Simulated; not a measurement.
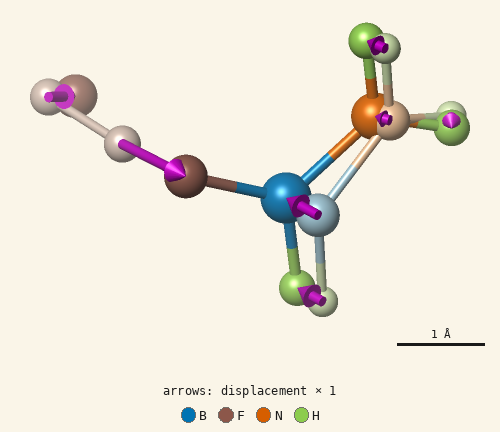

This is a relaxation of BNH3F2 (multiplicity 2). The starting structure is drawn faded, the final one solid; purple arrows show the displacements, at their true length. The two geometries are superimposed by the best rigid fit.

The picture is a ball-and-stick view, seen at a tilt.

The run was meant to prepare an end point of a later path (reaction) calculation, from a guessed geometry; whether the relaxed structure still is that end point isn't judged here.

Method: UHF/def2-SVP. (collinear spin; force threshold 0.03 eV/Å; at most 50 steps)

**What happened in the run?**

Over 33 accepted moves (36 points after the start) the energy falls by 718.9 kJ/mol. Largest force component: 3.6 eV/Å at the start, 0.016 eV/Å at the end. The line search rejected the trial steps at points 9, 22, 28 of the run, counted from 0. The forces were under the threshold at step 13 (counted from 0), but the run went on from there. An F atom moves most after the best rigid fit: 1.38 Å. Largest moves by element: F 1.38 Å, B 0.53 Å, H 0.42 Å, N 0.20 Å. Near-neighbour distances that change, for instance: F–F 1.274 → 2.843 Å, B–F 2.535 → 1.330 Å, B–N 1.382 → 1.389 Å, H–N 1.004 → 0.997 Å. New bonds form, among them: B–F (2.53 → 1.33 Å). Bonds break, among them: F–F (1.27 → 2.84 Å). Cost: 92 s on 1 thread of Arm Neoverse V2, with other jobs on the host, peak memory 0.17 GiB.

Limits of the set-up: the start holds two separate molecules, 2.5 Å apart at their closest, whose relative position is a soft coordinate and is computed without a dispersion correction; Hartree-Fock leaves out electron correlation.
